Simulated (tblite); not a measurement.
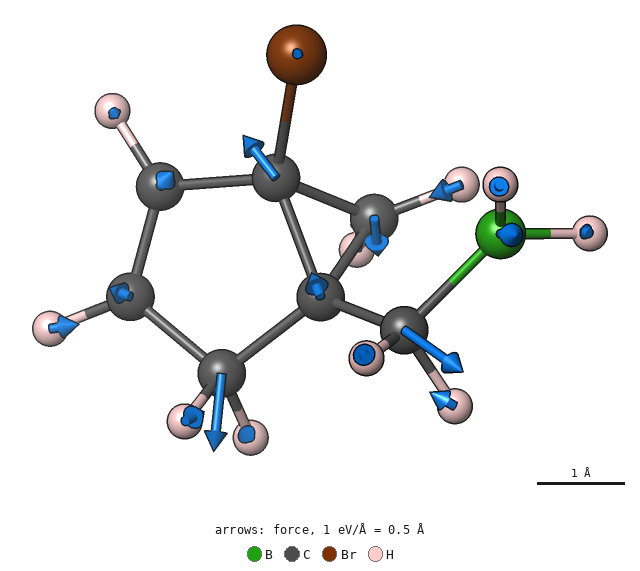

Starting geometry of C7H10BBr with the computed forces as blue arrows. A ball-and-stick model, seen from a free direction.

Method: tblite 0.8.0, GFN2-xTB geometry optimisation, gas phase. 

What follows when this structure is relaxed?

Answer. It isn't relaxed: the largest force vector, on a C atom, is 2.09 eV/Å. The final displacements have little in common with the starting forces (cosine between the two patterns 0.15). The energy falls by 73.8 kJ/mol in 81 geometry steps. The atom that moves furthest after the best rigid fit is an H atom (0.68 Å). By element the largest moves are H 0.68 Å, Br 0.62 Å, B 0.44 Å, C 0.30 Å. Among the contacts that change: B–Br 3.145 → 2.323 Å, C–C 1.468 → 1.506 Å, C–C 1.507 → 1.473 Å, C–H 1.126 → 1.093 Å. Among the angles between lasting bonds that change: C–C–Br 123.2° → 114.9°, C–C–H 115.8° → 107.7°, C–C–C 112.3° → 120.3°. Among other motions, torsion angles change about B–C by about 30°.

Run time: the GFN2-xTB geometry optimisation behind this (19 atoms in its input) took 2.1 s (wall time) on one thread of Intel Xeon at 2.5 GHz, with a peak memory of 0.18 GiB. The host was shared with other jobs, which can slow a run.
